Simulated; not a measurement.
**ZnBr2 (model cell, started as rutile): a soft mode frozen in**

Aim: this structure of ZnBr2 (model cell, started as rutile) is to be tested for unstable modes, and one is followed downhill.

Program: an electronic-structure code. Level of theory: DFT PBEsol, scalar-relativistic, plane waves, PAW. Results are calculated unless marked as measured.

The structure was built from a prototype and need not be the compound's stable phase.

## Step 1: The structure

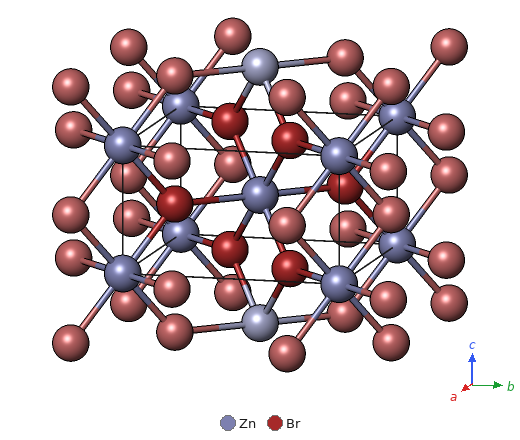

The starting structure, seen slightly off an axis (zinc blue, bromine red). Some periodic images of atoms are drawn too.

## Step 2: The dispersion

The cell comes from relaxations at this level that are not shown. The mesh has a single point along some directions, so zone-edge points there are not solved. Linear response on a 1×1×2 q mesh gives force constants as far as a supercell of that size would.

input.yaml

```yaml
crystal:
  lattice:
    - [6.3778174714, 0.0, 0.0]
    - [0.0, 6.3778174714, 0.0]
    - [0.0, 0.0, 3.7095408363]
  atoms:
    - { symbol: Zn, position: [0.0, 0.0, 0.0] }
    - { symbol: Zn, position: [0.5, 0.5, 0.5] }
    - { symbol: Br, position: [0.3103537835, 0.3103537835, 0.0] }
    - { symbol: Br, position: [0.6896462165, 0.6896462165, 0.0] }
    - { symbol: Br, position: [0.8103537835, 0.1896462165, 0.5] }
    - { symbol: Br, position: [0.1896462165, 0.8103537835, 0.5] }
kpoints:
  mp_grid: { grid: [4, 4, 6] }
hamiltonian:
  xc: pbesol
scf:
  occupations: { method: fixed }
output:
  eigenvalues: true
phonons:
  method: dfpt
  dielectric: true
  rigid_motions: translations
  raman: true
  qmesh: [1, 1, 2]
  temperatures: { t_max: 1000, t_step: 50 }
  qpath:
    path:
      - [[0.0, 0.0, 0.0], [0.0, 0.5, 0.0], [0.5, 0.5, 0.0], [0.0, 0.0, 0.0], [0.0, 0.0, 0.5], [0.0, 0.5, 0.5], [0.5, 0.5, 0.5], [0.0, 0.0, 0.5]]
      - [[0.0, 0.5, 0.0], [0.0, 0.5, 0.5]]
      - [[0.5, 0.5, 0.0], [0.5, 0.5, 0.5]]
    npoints: 10
```

Started as:

```sh
$ dft run input.yaml --threads 8 --pin off --max-ram 14336MiB --backend cpu --events-out ev --progress --plain --runs-dir out
```

Numbers of over 12 decimals in the logs are rounded to 6 here.

The log of the run:

```text
Warning: phonons: the dynamical matrix that this run interpolates holds no multipole term above the dipole-dipole one, and a site of this crystal is no centre of inversion, so its interpolated transverse optical and acoustic branches and sound speeds can stay off near Gamma, and the density of states and the thermodynamics with them. What a run solves at a wave vector of phonons.qpoints, Gamma apart, where the deck admits one, is free of this, and under fd what a larger phonons.supercell samples
Engine: dft, x86_64-unknown-linux-gnu
Pseudopotentials: kind: paw
Pseudopotential: Zn, paw, valence charge 12, recommended cutoff 420 eV (normal), Zn.paw
Pseudopotential: Br, paw, valence charge 7, recommended cutoff 420 eV (normal), Br.paw
Functional definition: PBEsol
  exchange = pbesol_x
  correlation = pbesol_c
Crystal: 6 atoms, lattice volume = 150.891 Å³
Basis set: ecut = 420 eV, 2969 PW (Γ), exchange–correlation on 96×96×60 points (8 copies of the dense FFT grid, shifted against one another)
Bands: 32, of which v1, the nominal top of the filled ones, is band 26 counted from 1 (25 counted from 0)
Symmetry: 16 space group operations
k-points: 52 of 96 (irreducible under 1 space group operation, time reversal used)
Non-local potential: Zn, projectors of the file, l = 0: 2, l = 1: 2, l = 2: 3, l = 3: 1
Non-local potential: Br, projectors of the file, l = 0: 2, l = 1: 2, l = 2: 2
PAW form: soft (Blöchl's): semilocal exchange-correlation on the pseudo side does not see the compensation charge
PAW frozen core: Zn, regenerated for the run's functional, and the local potential with it (the file was generated under x = pbe(κ = 0.804, μ = 0.219515), c = pbe(β = 0.066725))
PAW frozen core: Br, regenerated for the run's functional, and the local potential with it (the file was generated under x = pbe(κ = 0.804, μ = 0.219515), c = pbe(β = 0.066725))
PAW one-centre angular grid: Zn, 590 points (default); XC on 64 Gauss nodes
PAW one-centre angular grid: Br, 110 points (default); XC on 64 Gauss nodes
Initial density: superposition of atomic densities (neutral atoms: chi_scale 0, normalization atom), corrected by the library's trained network
Initial wavefunctions: pseudopotential atomic-orbital guess
Functional: x = pbesol(κ = 0.804, μ = 0.123457), c = pbesol(β = 0.046)
SCF iter   1: F=—  HF=-17512.164432 eV  |F-HF|=—  |Δ(HF+E_count)|=         —  Δρ=3.34e-3  dr2=1.58e-2  ethr=1.77e-3  ⟨swp⟩=5.9  Hψ=7235  notcnv=0  defer=210
preconditioner: auto → Resta (q_TF=auto, 2.284 Å⁻¹)  ε∞=4.8  [insulator: Δε(μ)=1.734 eV  Ē_g=11.163 eV  n_scr=38 (ndim 8)  ℏωp=21.8 eV  f_vac=0.049  ε∞_Penn≈4.8]
SCF iter   2: F=—  HF=-17512.161998 eV  |F-HF|=—  |Δ(HF+E_count)|=   2.43e-3  Δρ=1.41e-3  dr2=4.83e-3  ethr=3.03e-5  ⟨swp⟩=2.2  Hψ=3429  notcnv=0  defer=208
SCF iter   3: F=—  HF=-17512.161338 eV  |F-HF|=—  |Δ(HF+E_count)|=   6.59e-4  Δρ=1.15e-3  dr2=1.04e-3  ethr=9.29e-6  ⟨swp⟩=2.4  Hψ=2861  notcnv=0  defer=208
SCF iter   4: F=—  HF=-17512.160890 eV  |F-HF|=—  |Δ(HF+E_count)|=   4.48e-4  Δρ=2.16e-4  dr2=4.96e-5  ethr=2.00e-6  ⟨swp⟩=2.0  Hψ=2813  notcnv=0  defer=208
SCF iter   5: F=—  HF=-17512.160902 eV  |F-HF|=—  |Δ(HF+E_count)|=   1.23e-5  Δρ=7.42e-5  dr2=1.34e-5  ethr=9.54e-8  ⟨swp⟩=2.0  Hψ=2913  notcnv=0  defer=193
SCF iter   6: F=—  HF=-17512.160900 eV  |F-HF|=—  |Δ(HF+E_count)|=   2.69e-6  Δρ=1.69e-5  dr2=5.91e-7  ethr=2.58e-8  ⟨swp⟩=2.5  Hψ=3084  notcnv=0  defer=129
SCF iter   7: F=—  HF=-17512.160901 eV  |F-HF|=—  |Δ(HF+E_count)|=   1.34e-6  Δρ=3.34e-6  dr2=2.22e-8  ethr=1.14e-9  ⟨swp⟩=2.4  Hψ=2850  notcnv=0  defer=109
SCF iter   8: F=—  HF=-17512.160901 eV  |F-HF|=—  |Δ(HF+E_count)|=   1.29e-8  Δρ=7.90e-7  dr2=1.92e-9  ethr=4.27e-11  ⟨swp⟩=2.0  Hψ=2744  notcnv=0  defer=109
SCF iter   9: F=-17512.160901 eV  HF=-17512.160901 eV  |F-HF|=1.56e-10  |Δ(HF+E_count)|=   2.22e-9  Δρ=2.01e-7  dr2=9.11e-11  ethr=1.00e-12  ⟨swp⟩=14.3  Hψ=13952  notcnv=0
SCF 1 converged in 9 iterations: F = -17512.160901 eV  dr2 = 9.11e-11
  greatest PAW one-centre occupation: 0.989 electrons in one spin orbital (limit 2), on the Zn atom at site 0 (counted from 0), in its partial waves of l = 2
DFPT response loops at Γ: preconditioner auto → Resta (q_TF=auto, 2.284 Å⁻¹)  ε∞=5.8 (no band partly filled); β = 1.00, the filter's whole step (`scf.mixing.beta` (0.50) is not read by the response loops at its default; to damp them type it under 1.00, their step now; it binds the ground state too); Broyden in place of MSR1
── the response to a field inside a basis, on 8×8×12 k-points: an SCF that follows is theirs, and a resumed run solves both again ──
Bands: 27, of which v1, the nominal top of the filled ones, is band 26 counted from 1 (25 counted from 0)
k-points: 60
Initial density: handed on by an earlier stage of this run
Initial wavefunctions: pseudopotential atomic-orbital guess (no wavefunctions were taken with the density)
Eigensolver: Dense (60 Hₖ)
SCF iter   1: F=—  HF=-17512.130995 eV  |F-HF|=—  |Δ(HF+E_count)|=         —  Δρ=2.05e-4  dr2=2.33e-5  ethr=1.00e-1
preconditioner: auto → Resta (q_TF=auto, 2.284 Å⁻¹)  ε∞=7.4  [insulator: Δε(μ)=1.873 eV  Ē_g=8.647 eV  n_scr=38 (ndim 8)  ℏωp=21.8 eV  f_vac=0.048  ε∞_Penn≈7.4]
SCF iter   2: F=—  HF=-17512.131009 eV  |F-HF|=—  |Δ(HF+E_count)|=   1.41e-5  Δρ=1.37e-4  dr2=1.22e-5  ethr=4.49e-8
SCF iter   3: F=—  HF=-17512.131015 eV  |F-HF|=—  |Δ(HF+E_count)|=   6.24e-6  Δρ=5.72e-5  dr2=2.45e-6  ethr=2.34e-8
SCF iter   4: F=—  HF=-17512.131013 eV  |F-HF|=—  |Δ(HF+E_count)|=   2.25e-6  Δρ=6.77e-6  dr2=4.41e-8  ethr=4.71e-9
SCF iter   5: F=—  HF=-17512.131013 eV  |F-HF|=—  |Δ(HF+E_count)|=   1.09e-7  Δρ=1.96e-6  dr2=6.24e-9  ethr=8.48e-11
SCF iter   6: F=—  HF=-17512.131013 eV  |F-HF|=—  |Δ(HF+E_count)|=   4.58e-9  Δρ=5.09e-7  dr2=7.70e-10  ethr=1.20e-11
SCF iter   7: F=-17512.131013 eV  HF=-17512.131013 eV  |F-HF|=6.18e-11  |Δ(HF+E_count)|=  7.60e-10  Δρ=1.49e-7  dr2=7.77e-11  ethr=1.48e-12
SCF 1 converged in 7 iterations: F = -17512.131013 eV  dr2 = 7.77e-11
  greatest PAW one-centre occupation: 0.989 electrons in one spin orbital (limit 2), on the Zn atom at site 1 (counted from 0), in its partial waves of l = 2
DFPT response loops at Γ: preconditioner auto → Resta (q_TF=auto, 2.284 Å⁻¹)  ε∞=5.7 (no band partly filled); β = 1.00, the filter's whole step (`scf.mixing.beta` (0.50) is not read by the response loops at its default; to damp them type it under 1.00, their step now; it binds the ground state too); Broyden in place of MSR1
DFPT response loops at Γ: mixed as the last ones told, above
[...]
Γ frequencies (cm⁻¹): -46.08 -46.08 -3.44 0.00 0.00 0.00 59.96 76.82 85.60 85.60 87.97 87.97 150.18 164.04 170.11 187.30 194.95 194.95
  ε∞ (high-frequency dielectric tensor):
        4.936162     0.000000     0.000000
        0.000000     4.936162     0.000000
        0.000000     0.000000     5.176417
  softest optical mode at Γ: -46.08 cm⁻¹; the repairs (sum rule, projections) moved no ω² at Γ by more than (1.32 cm⁻¹)²
  Born effective charges Z* (e; rows j = field, columns β = displacement):
    site 0:
         2.60552    0.42114    0.00000
         0.42114    2.60552    0.00000
         0.00000    0.00000    2.89768
    site 1:
         2.60552   -0.42114    0.00000
        -0.42114    2.60552    0.00000
         0.00000    0.00000    2.89768
    site 2:
        -1.30276   -0.69790    0.00000
        -0.69790   -1.30276    0.00000
         0.00000    0.00000   -1.44884
    site 3:
        -1.30276   -0.69790    0.00000
        -0.69790   -1.30276    0.00000
         0.00000    0.00000   -1.44884
    site 4:
        -1.30276    0.69790    0.00000
         0.69790   -1.30276    0.00000
         0.00000    0.00000   -1.44884
    site 5:
        -1.30276    0.69790    0.00000
         0.69790   -1.30276    0.00000
         0.00000    0.00000   -1.44884
  Z* charge neutrality: 6.474e-3 e pre-enforcement
  solved inside a basis spanned on kpoints, on 8×8×12 k-points transformed towards the longest dipole: ε∞ is read to err by 2.6e-2, Z* by 3.3e-2 e (field_mesh: kpoints solves on kpoints); Z* is corrected for what the basis lacks
  Raman tensors (in the event stream and the table raman_tensors.tsv): an entry may err by 8.8e-3 Å², one of the second-order susceptibility by 1.0e-18 pm/V (basis, points and sum rule); their sum over the sites missed zero by 1.776e-15 Å² ahead of its enforcement
  optical modes at Γ without the LO–TO term, one row a degenerate level:
      ω (cm⁻¹)  modes    IR ((D/Å)²/amu)  static Raman (Å⁴/amu)  depolarisation
        -46.08      2            10.7218                 0.0000               —
         -3.44      1             0.0000                 0.2803           0.750
         59.96      1             0.0000                 0.0000               —
         76.82      1             0.0000                 0.0000               —
         85.60      2             0.2517                 0.0000               —
         87.97      2             0.0000                 4.3397           0.750
        150.18      1             0.0000               238.2765           0.012
        164.04      1             8.3502                 0.0000               —
        170.11      1             0.0000                 0.0000               —
        187.30      1             0.0000                 8.5310           0.750
        194.95      2             3.9044                 0.0000               —
  optical modes at Γ + LO–TO along q̂ = [1.0000, 0.0000, 0.0000]:
      ω (cm⁻¹)  modes    IR ((D/Å)²/amu)  static Raman (Å⁴/amu)  depolarisation
        -46.08      1             5.3609                 0.0000               —
         -3.44      1             0.0000                 0.2803           0.750
         59.96      1             0.0000                 0.0000               —
         76.82      1             0.0000                 0.0000               —
         81.78      1             0.3218                 0.0000               —
         85.60      1             0.1259                 0.0000               —
         87.97      2             0.0000                 4.3397           0.750
        107.34      1             3.1481                 0.0000               —
        150.18      1             0.0000               238.2765           0.012
        164.04      1             8.3502                 0.0000               —
        170.11      1             0.0000                 0.0000               —
        187.30      1             0.0000                 8.5310           0.750
        194.95      1             1.9522                 0.0000               —
        215.18      1             3.9690                 0.0000               —
  optical modes at Γ + LO–TO along q̂ = [0.0000, 1.0000, 0.0000]:
      ω (cm⁻¹)  modes    IR ((D/Å)²/amu)  static Raman (Å⁴/amu)  depolarisation
        -46.08      1             5.3609                 0.0000               —
         -3.44      1             0.0000                 0.2803           0.750
         59.96      1             0.0000                 0.0000               —
         76.82      1             0.0000                 0.0000               —
         81.78      1             0.3218                 0.0000               —
         85.60      1             0.1259                 0.0000               —
         87.97      2             0.0000                 4.3397           0.750
        107.34      1             3.1481                 0.0000               —
        150.18      1             0.0000               238.2765           0.012
        164.04      1             8.3502                 0.0000               —
        170.11      1             0.0000                 0.0000               —
        187.30      1             0.0000                 8.5310           0.750
        194.95      1             1.9522                 0.0000               —
        215.18      1             3.9690                 0.0000               —
  optical modes at Γ + LO–TO along q̂ = [0.0000, 0.0000, 1.0000]:
      ω (cm⁻¹)  modes    IR ((D/Å)²/amu)  static Raman (Å⁴/amu)  depolarisation
        -46.08      2            10.7218                 0.0000               —
         -3.44      1             0.0000                 0.2803           0.750
         59.96      1             0.0000                 0.0000               —
         76.82      1             0.0000                 0.0000               —
         85.60      2             0.2517                 0.0000               —
         87.97      2             0.0000                 4.3397           0.750
        150.18      1             0.0000               238.2765           0.012
        170.11      1             0.0000                 0.0000               —
        187.30      1             0.0000                 8.5310           0.750
        194.95      2             3.9044                 0.0000               —
        222.96      1             8.3502                 0.0000               —
--- Phonons (arbitrary-q DFPT): 2 irreducible q on the 1×1×2 mesh ---
  q = [0.0000, 0.0000, 0.0000] (star 1, of the zone-centre solve; hermiticity 8.77e-6, symmetrization 4.14e-6): -46.08 -46.08 -3.44 -0.00 -0.00 -0.00 59.96 76.82 85.60 85.60 87.97 87.97 150.18 164.04 170.11 187.30 194.95 194.95
  q = [0.0000, 0.0000, -0.5000] (star 1, 4 solved perturbations in 136 linear systems a pass and spin channel, the states on 40 of 96 k-point pairs; hermiticity 2.93e-7, symmetrization 1.08e-12): -51.01 -51.01 49.98 49.98 51.78 51.78 67.32 67.32 106.37 106.37 137.38 137.38 154.98 154.98 173.51 173.51 205.29 205.29
  sum rule: each row above includes the acoustic sum rule's correction from the zone centre's row sums; it moved no ω² by more than (0.39 cm⁻¹)²
  mesh force constants: q→R imaginary residual 0.00e0; ASR residual 3.614e-5 → 0.000e0 eV/Å²; symmetrization residual 4.441e-15 eV/Å²
  interpolated dispersion: 94 rows × 18 modes
  density of states and harmonic sums: on the 10×10×18 q-mesh, interpolated from the force constants of a 1×1×2 supercell (with the dipole–dipole term)
  largest difference from the sums on the solved wave vectors: F 6.83e-1 eV, S 9.12e-4 and C_V 2.29e-4 eV/K
  zero-point energy: 0.113567 eV/cell   skipped modes (ω ≤ 0): 285, of them read as no rigid motion or as one in doubt: 282 (1.337e0 modes/cell left out, lowest -52.48 cm⁻¹)   left out of the sums: 7.44e-2 of the cell's modes: C_V's classical limit lies that fraction below 3 k_B per atom; for a crystal, a wire or a layer, F and S can be off by more, and a phonons.interpolated_qmesh denser along its periods is the remedy for the sampling
[key lines of the parts left out:]
SCF converged after 9 iterations
Free energy (F): -17512.160901 eV
Fermi energy:    3.815383 eV
```

Run time: 3.2 min. Hardware: 8 threads of Intel Xeon 6975P-C (Granite Rapids), shared host; peak memory 3.6 GiB; 20 min of CPU time.

Reading the cycles: dr2 is the Hartree energy of the density residual (eV), the measure of convergence; HF is the Harris–Foulkes estimate of the energy, which meets the free energy F at convergence.

This step gave:

```
gap on the k-mesh                                             : 1.788 eV
volume per atom                                               : 25.15 Å³
sum-rule residual before enforcement                          : 3.61e-5 eV/Å²
miss of the charge sum rule                                   : 0.006474 e
estimated error of the dielectric tensor                      : 0.02650
estimated error of the Born charges                           : 0.03295 e
point group                                                   : 4/mmm
highest optical mode at the zone centre (no LO-TO term)       : 194.9 cm⁻¹
lowest optical zone-centre mode                               : -46.08 cm⁻¹
mean high-frequency dielectric constant                       : 5.016
largest Born charge (third of the trace)                      : 2.703 e
top of the zone-centre spectrum with the field                : 223.0 cm⁻¹
lowest mode on the q mesh (acoustic modes at Γ apart)         : -51.01 cm⁻¹
highest frequency at a solved wavevector (no LO-TO term at Γ) : 205.3 cm⁻¹
```

Frequencies (cm⁻¹) solved at each irreducible wavevector; negative means imaginary. Frequencies by wavevector, by row:

```
q in reciprocal lattice units  star  mode 1  mode 2  mode 3  mode 4  mode 16  mode 17  mode 18
                        0 0 0     1   -46.1   -46.1    -3.4       0    187.3    194.9    194.9
                     0 0 -0.5     1     -51     -51      50      50    173.5    205.3    205.3
```

Symmetry leaves 2 wavevectors to solve. The lowest mode among them, the acoustic zeros apart, lies at q = (0, 0, -0.5) and is imaginary, 51.0i cm⁻¹, so the energy falls along it.

The log warns of the k mesh: “the force constants stand on the 4×4×6 k-mesh, whose period is 9.90 times the interband length at k = (0.0000, 0.0000, 0.0000), direct gap 1.788 eV, under 14: take them and everything formed from them as unconverged”.

## Step 3: The mode frozen in, largest atomic shift 0 Å

The mode followed lies at Γ with frequency 46.1i cm⁻¹ and is 2-fold degenerate, one of the unstable modes though not the softest. At small amplitude the distorted cell has space group no. 31 by a symmetry search on the positions. The undistorted cell that holds it gives the zero of energy on the same k mesh.

input.yaml, the sections that differ from step 2:

```yaml
scf:
  occupations: { method: gaussian, width: 0.02 }
output:
  forces: true
  stress: true
  eigenvalues: true
# crystal, kpoints, hamiltonian: as in step 2
# phonons: removed
```

The log of the run:

```text
[...]
Crystal: 6 atoms, lattice volume = 150.891 Å³
Basis set: ecut = 420 eV, 2969 PW (Γ), exchange–correlation on 90×90×50 points (8 copies of the dense FFT grid, shifted against one another)
Bands: 32, of which v1, the nominal top of the filled ones, is band 26 counted from 1 (25 counted from 0)
Symmetry: 16 space group operations
[...]
k-points: 24 of 96
[...]
k-point 0: bands = [... 22 lower, 3.4186, 3.4927, 3.4927, 3.8154, 5.6035, 8.3716, 9.3160, 9.3160, ... 1 higher]
  k-point 1: bands = [... 22 lower, 2.5143, 3.5096, 3.5096, 3.6693, 6.4725, 9.0987, 9.8418, 10.2961, ... 1 higher]
  k-point 2: bands = [... 22 lower, 1.8886, 3.2193, 3.2475, 3.2475, 6.8213, 8.5145, 10.6059, 10.9489, ... 1 higher]
  k-point 23: bands = [... 22 lower, 2.9616, 2.9616, 3.0016, 3.0016, 6.6884, 6.6884, 10.1404, 10.1404, ... 1 higher]
[key lines of the parts left out:]
SCF converged after 7 iterations
Free energy (F): -17512.160901 eV
Fermi energy:    4.709466 eV
P = ⅓ Tr σ = 0.0002 GPa (0.002 kbar)
```

Run time: 1.3 s. Hardware: 8 threads; peak memory 0.63 GiB; 6.6 s of CPU time.

This step gave:

| Property | Result |
| --- | --- |
| pressure | 2.17e-4 GPa |
| energy from the undistorted cell | 0 meV/atom |

At this level the gap is 1.79 eV on the k-mesh of the self-consistent run, which can miss the band edges.

[end of part 1 of 3]

[Logs are printed without paths, hosts, clocks, repeated set-up lines and the standing remarks that a program may print on its own settings, such as how far it seeks lower states.]

[Hosts, paths, dates, database ids (printed as entryN), source tags and the programs' standing remarks are cut or masked in the printed files.]
